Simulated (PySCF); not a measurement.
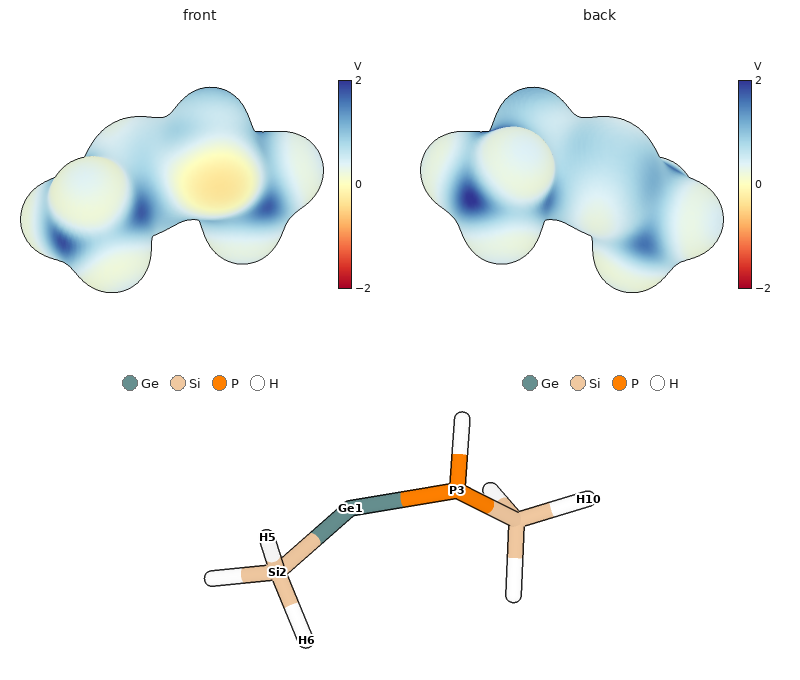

*GeH$_{7}$PSi$_{2}$ (SMILES [SiH3][PH][Ge][SiH3]) (triplet). The electrostatic potential painted on the density surface at 0.004 e/bohr³, seen from the front and from behind; red is negative and blue positive. The bare structure is drawn below in the same view.*

Geometry: PBE0-D3(BJ)/def2-SVP.

Level of theory: UKS B3LYP, IGLO-III on P Si, def2-TZVP-core on Ge, pcH-1 on H, non-relativistic, mean-field spin-orbit, GIAO in PySCF 2.14.0, density-fitted response routines.

```yaml
atoms:
  - { symbol: Ge, position_ang: [0.8855, -0.2403, -0.7683] }
  - { symbol: Si, position_ang: [2.8333, 0.1974, 0.5503] }
  - { symbol: P, position_ang: [-0.9494, -1.0445, 0.3888] }
  - { symbol: Si, position_ang: [-2.5369, 0.3464, -0.4273] }
  - { symbol: H, position_ang: [3.3389, -1.0493, 1.2051] }
  - { symbol: H, position_ang: [2.5490, 1.2199, 1.6051] }
  - { symbol: H, position_ang: [3.8777, 0.7248, -0.3782] }
  - { symbol: H, position_ang: [-1.2796, -2.1682, -0.4307] }
  - { symbol: H, position_ang: [-2.4904, 0.4907, -1.9129] }
  - { symbol: H, position_ang: [-3.8790, -0.1819, -0.0322] }
  - { symbol: H, position_ang: [-2.3163, 1.6766, 0.2108] }
```

Where is the surface potential most negative and most positive?

The most negative region (about −0.3 V) lies over P3, the most positive (about +1.9 V) over Si2 and Si4.

Run time: the PySCF run behind this (11 atoms in its input) took 3 min of wall time on one thread of Arm Neoverse V2, with a peak memory of 1.2 GiB. The host was shared with other jobs.
